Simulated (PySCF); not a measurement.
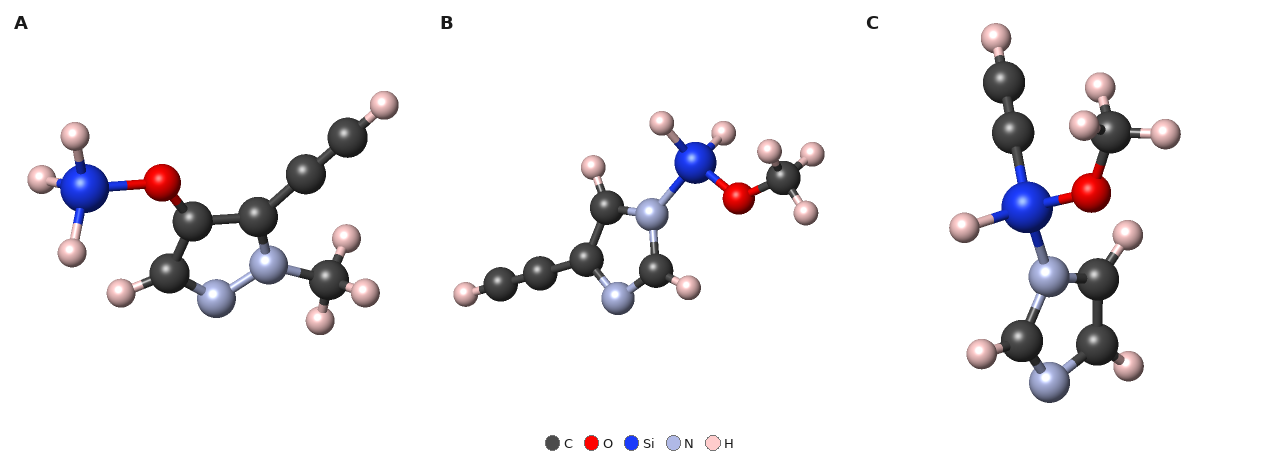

The picture comes from a calculation with PySCF.

### Which panel belongs to which SMILES?
(1) C#Cc1cn([SiH2]OC)cn1
(2) C#C[Si@H](OC)n1ccnc1
(3) C#Cc1c(O[SiH3])cnn1C

A is (3), B is (1), C is (2).

Run times: 3 timed runs behind this (inputs of 18 atoms) took 3.5 to 8.4 min of wall time each, on one thread of Intel Xeon at 2.7 GHz. The hosts were shared with other jobs.
